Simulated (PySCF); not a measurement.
**doublet [CS2]+ at 4 levels**

We compute a comparison of 4 runs (UMP2/STO-3G, NEVPT2(3,3)/STO-3G, ROCCSD(T)/STO-3G, UCCSD(T)/STO-3G) of doublet [CS2]+. The job is set up through a Python script.

The results are computed with PySCF 2.14.0.

## (1) The molecule

[CS2]+: 3 atoms, total charge +1, spin state doublet. As SMILES of the parent species, `S=C=S`. Geometry: relaxed at PBE0-D4/def2-TZVP. That shape belongs to the parent species and isn't relaxed for this state.

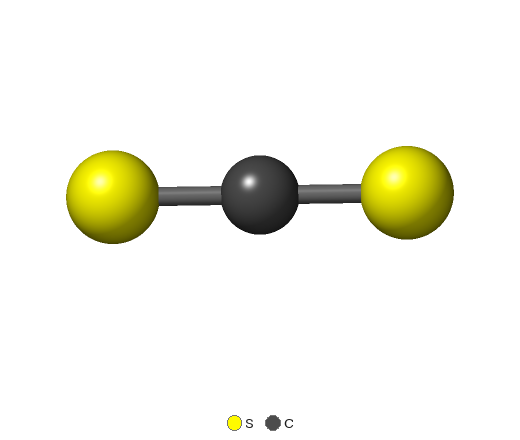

The structure, seen from a chosen angle (sulfur yellow, carbon dark grey).

## (2) A single-point energy at UMP2/STO-3G (run 1)

run.py reads:

```python
from pyscf import gto, scf, mp

mol = gto.Mole()
mol.atom = '''
S      1.357000    -0.156000     0.729100
C      0.000000     0.000000     0.000000
S     -1.357000     0.156000    -0.729100
'''
mol.spin = 1
mol.verbose = 4
mol.max_memory = 1860
mol.charge = 1
mol.basis = 'sto-3g'
mol.build()

mf = scf.UHF(mol)
mf.conv_tol = 1e-10
mf.kernel()
if not mf.converged:
    mf = mf.newton().run(mf.mo_coeff, mf.mo_occ)

pt = mp.MP2(mf, frozen=11).run()
e_tot = pt.e_tot
print('Final energy', e_tot)
```

Run with:

```bash
$ OMP_NUM_THREADS=1 python run.py
```

The program printed:

```text
PySCF version 2.14.0

[INPUT] num. atoms = 3
[INPUT] num. electrons = 37
[INPUT] charge = 1
[INPUT] spin (= nelec alpha-beta = 2S) = 1
[INPUT] symmetry False subgroup None
[INPUT] Mole.unit = angstrom
[INPUT] Symbol           X                Y                Z      unit          X                Y                Z       unit  Magmom
[INPUT]  1 S      1.357000000000  -0.156000000000   0.729100000000 AA    2.564358351035  -0.294797275432   1.377799317420 Bohr   0.0
[INPUT]  2 C      0.000000000000   0.000000000000   0.000000000000 AA    0.000000000000   0.000000000000   0.000000000000 Bohr   0.0
[INPUT]  3 S     -1.357000000000   0.156000000000  -0.729100000000 AA   -2.564358351035   0.294797275432  -1.377799317420 Bohr   0.0

[... 26 lines left out ...]
WARN: beta  nocc = 18  HOMO -0.260438681755669 >= LUMO -0.260438681755654
[... 54 lines left out ...]
converged SCF energy = -823.530228092718  <S^2> = 1.1028326  2S+1 = 2.3262267
[... 1 line left out ...]
******** <class 'pyscf.mp.ump2.UMP2'> ********
nocc = (np.int64(8), np.int64(7)), nmo = (12, 12)
frozen orbitals 11
E(UMP2) = -823.650545621829  E_corr = -0.120317529111331
E(SCS-UMP2) = -823.646413200378  E_corr = -0.116185107660371
E_corr(same-spin) = -0.0325337622383374
E_corr(oppo-spin) = -0.0877837668729933
Final energy -823.6505456218293
```

Wall time 0.85 s (1 thread of Arm Neoverse V1, shared host); peak memory 0.12 GiB.

## (3) A single-point energy at NEVPT2(3,3)/STO-3G (run 2)

calc.py reads:

```python
import numpy
from pyscf import gto, scf, mp, mcscf, mrpt

mol = gto.M(
    atom='''
S      2.564358    -0.294797     1.377799
C      0.000000     0.000000     0.000000
S     -2.564358     0.294797    -1.377799
''',
    unit='bohr',
    basis='sto-3g',
    max_memory=1860,
    verbose=3,
    spin=1,
    charge=1,
)

myscf = scf.ROHF(mol)
myscf.conv_tol = 1e-10
myscf.kernel()
if not myscf.converged:
    myscf = myscf.newton().run(myscf.mo_coeff, myscf.mo_occ)

pt = mp.MP2(scf.addons.convert_to_uhf(myscf)).run()
noons, natorbs = mcscf.addons.make_natural_orbitals(pt)
print('natural occupations', numpy.round(noons[:40], 4))
cas = mcscf.CASSCF(myscf, 3, 3)
cas.fix_spin_(ss=0.75)
cas.natorb = True
cas.kernel(natorbs)
e_pt2 = mrpt.NEVPT(cas).kernel()
e_tot = cas.e_tot + e_pt2
print('E(%s) = %.9f' % ('NEVPT2', e_tot))
```

Run with:

```bash
$ OMP_NUM_THREADS=1 python calc.py
```

The program printed:

```text
converged SCF energy = -823.495097602206
E(UMP2) = -823.668967131961  E_corr = -0.173869529754708
E(SCS-UMP2) = -823.662620230289  E_corr = -0.167522628082658
natural occupations [2.     2.     2.     2.     2.     2.     2.     2.     2.     2.
 2.     1.9971 1.9967 1.9779 1.9682 1.9592 1.9586 1.9302 1.0018 0.0836
 0.0734 0.0322 0.0214]
CASSCF energy = -823.495407288439
CASCI E = -823.495407288439  E(CI) = -2.97498614798963  S^2 = 0.7500000
Sr    (-1)',   E = -0.01942315656260
Si    (+1)',   E = -0.01581709336104
Sijrs (0)  ,   E = -0.02270221046509
Sijr  (+1) ,   E = -0.03516357790494
Srsi  (-1) ,   E = -0.02989429907279
Srs   (-2) ,   E = -0.00791703504261
Sij   (+2) ,   E = -0.01291739444719
Sir   (0)' ,   E = -0.04982667367309
Nevpt2 Energy = -0.193661440529355
E(NEVPT2) = -823.689068729
```

It took 0.95 s on 1 thread of Arm Neoverse V1, shared host; peak memory 0.12 GiB.

Run 3 isn't shown in full; the table further down has it.

## (4) A single-point energy at UCCSD(T)/STO-3G (run 4)

calc.py reads:

```python
from pyscf import gto, scf, cc

molecule = gto.Mole()
molecule.atom = 'S 1.357000 -0.156000 0.729100; C -0.000000 -0.000000 -0.000000; S -1.357000 0.156000 -0.729100'
molecule.basis = 'sto-3g'
molecule.spin = 1
molecule.verbose = 3
molecule.max_memory = 1860
molecule.charge = 1
molecule.build()

mf = scf.UHF(molecule)
mf.conv_tol = 1e-10
mf.kernel()
if not mf.converged:
    mf = mf.newton().run(mf.mo_coeff, mf.mo_occ)

mycc = cc.CCSD(mf, frozen=11)
mycc.kernel()
e_t = mycc.ccsd_t()
etot = mycc.e_tot + e_t
print(f'total energy: {etot:.8f} hartree')
```

Run with:

```bash
$ OMP_NUM_THREADS=1 python calc.py
```

The program printed:

```text
converged SCF energy = -823.530228092718  <S^2> = 1.1028326  2S+1 = 2.3262267
E(UCCSD) = -823.6835685417769  E_corr = -0.1533404490588293
UCCSD(T) correction = -0.00513154007143525
total energy: -823.68870008 hartree
```

Run time: 0.87 s. Hardware: 1 thread of Arm Neoverse V1, shared host; peak memory 0.1 GiB.

## (5) Overview of the runs

```
run               level  energy (Eh)  correlation energy (mEh)   ⟨S²⟩  wall time
  1         UMP2/STO-3G  -823.650546                    -120.3  1.103     0.85 s
  2  NEVPT2(3,3)/STO-3G  -823.689069                         –      –     0.95 s
  3    ROCCSD(T)/STO-3G  -823.688629                    -193.5  0.750     0.99 s
  4     UCCSD(T)/STO-3G  -823.688700                    -158.5  1.103     0.87 s
```

## (6) Results

```
                                                         quantity          value
                                              run 4: total energy  -823.68870 Eh
run 4: HOMO energy (Hartree–Fock orbitals) (highest over α and β)      -14.30 eV
 run 4: LUMO energy (Hartree–Fock orbitals) (lowest over α and β)       -4.49 eV
              run 4: correlation energy (11 core orbitals frozen)     -158.5 mEh
                                            run 4: (T) correction      -5.13 mEh
                         run 4: ⟨S²⟩ of the reference determinant          1.103
                                             run 4: T1 diagnostic          0.051
```

**Reading.** In run 4 the T1 diagnostic is large, so a single reference may not serve. In runs 1, 2, 3, 4 the basis is minimal, so dipoles, gaps and forces are rough. Spin contamination of the reference: run 1 ⟨S²⟩ = 1.10, run 4 ⟨S²⟩ = 1.10. All runs together took 3.7 s, the longest 0.99 s.
